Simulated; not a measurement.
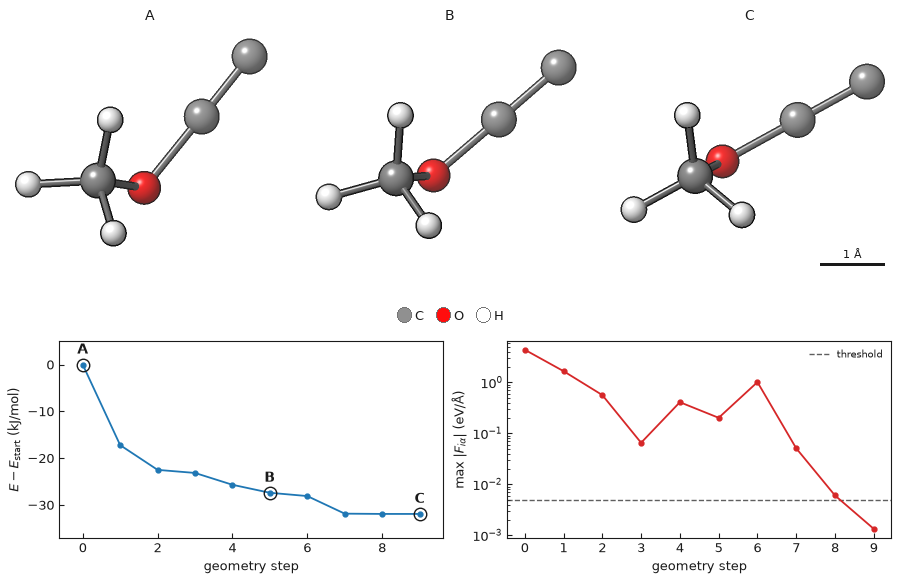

Frames of a relaxation of C$_{3}$H$_{3}$O (charge −1), marked on the history of the run. A ball-and-stick model, seen from a free direction.

The calculation used RKS PBE0-D4/def2-TZVPD. Set-up: force threshold 0.005 eV/Å; at most 200 steps.

### What happens along the run?

The largest moves after the best rigid fit, 0.56 Å, are those of O and H atoms. Largest moves by element: O 0.56 Å, H 0.56 Å, C 0.51 Å. Near-neighbour distances that change, for instance: C–O 1.454 → 1.345 Å, C–O 1.373 → 1.404 Å, C–C 1.218 → 1.241 Å, C–H 1.111 → 1.098 Å. Bond angles that change, for instance: O–C–H 110.9° → 107.6°, H–C–H 106.9° → 109.8°, H–C–H 107.6° → 109.8°. Among other motions, groups turn about C–O by about 55°. Over 9 geometry steps the energy falls by 31.9 kJ/mol. The largest force component goes from 4.4 to 0.0013 eV/Å. From step 0 to 5: O and H atoms move most (0.28 Å), energy −27.4 kJ/mol. From step 5 to 9: O and H atoms move most (0.28 Å), energy −4.52 kJ/mol.

```
step  E − E(0), kJ/mol  largest force component, eV/Å
   0              0.00                         4.3896
   1            -17.21                         1.6652
   2            -22.49                         0.5647
   3            -23.15                         0.0653
   4            -25.68                         0.4092
   5            -27.39                         0.2020
   6            -28.09                         1.0145
   7            -31.85                         0.0508
   8            -31.91                         0.0060
   9            -31.91                         0.0013
```

Time and hardware: a run of the PBE0-D4/def2-TZVPD relaxation behind this (7 atoms in its input) took 32 s on 2 threads of Arm Neoverse V1. The command was `dft run in.yaml --threads 2 --pin off --events-out ev --progress --plain --max-ram 4352MiB`. The host was shared, and the program was a development build.
